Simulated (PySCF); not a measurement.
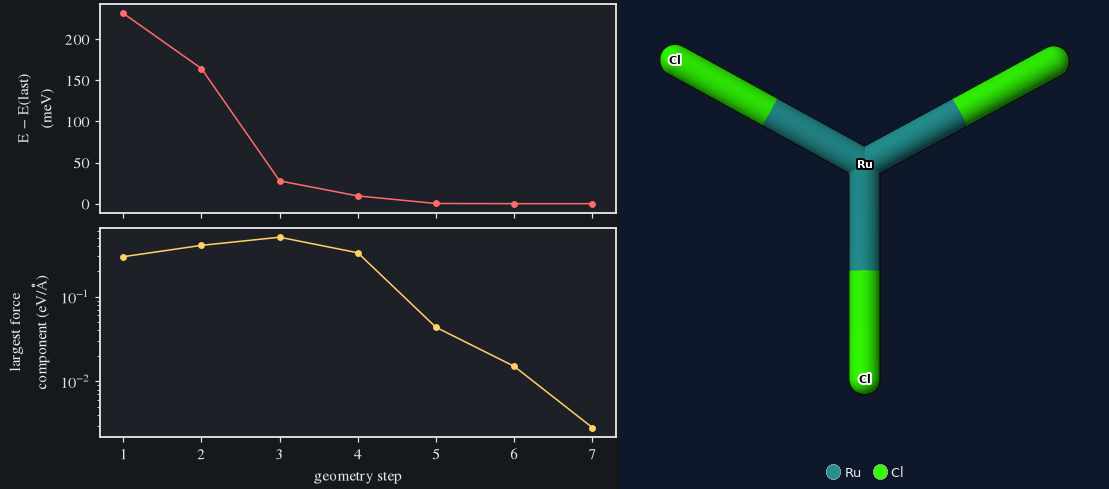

Beside the plot: the molecule at the start.

History of a geometry optimisation. The start has point group C2v.

- system: RuCl3 molecule, multiplicity 4
- method: UKS-based PBE, Ru def2-SVP with ECP28, Cl def2-SVP; non-relativistic Hamiltonian with scalar-relativistic core potentials; density fitting (PySCF)

How did the optimisation end?

The optimisation met its thresholds at geometry 7, counting the start as the first. The energy fell by about 230 meV from the first step to the last. The largest force component goes from about 0.3 eV/Å at the start to 2.8 × 10⁻³ eV/Å at the end, with a peak of 0.5 eV/Å at step 3.

Time and hardware: the PySCF run behind this (4 atoms in its input) took 23 s of wall time on 4 threads (processor not recorded).
